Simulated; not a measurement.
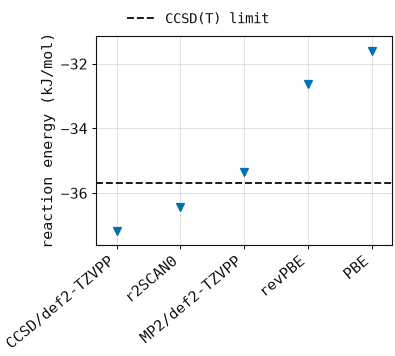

Electronic reaction energy of Si₂H₅SF (F[SiH]([SiH3])S) + HCl (Cl) → Si₂H₄ClF (F[SiH]([SiH3])Cl) + H₂S (S) (SMILES in brackets) at several levels (functionals in def2-TZVPP unless a basis is named), isolated molecules at PBE0-D4 triple-zeta geometries, minima by their frequencies, no zero-point or thermal terms. The line is frozen-core CCSD(T) at the basis limit (MP2 extrapolated from triple and quadruple zeta, plus CCSD(T) less MP2 in a smaller set). The distance of CCSD/def2-TZVPP and MP2/def2-TZVPP to the limit includes basis error.

**What range do the values span, the line included?**

From −37.2 kJ/mol (CCSD/def2-TZVPP) to −31.6 kJ/mol (PBE).

**Give the values.**

```csv
level,kJ/mol,less CCSD(T) limit
CCSD/def2-TZVPP,−37.2,−1.5
r2SCAN0,−36.4,−0.8
MP2/def2-TZVPP,−35.4,0.3
revPBE,−32.6,3.1
PBE,−31.6,4.1
CCSD(T) limit,−35.7,0.0
```
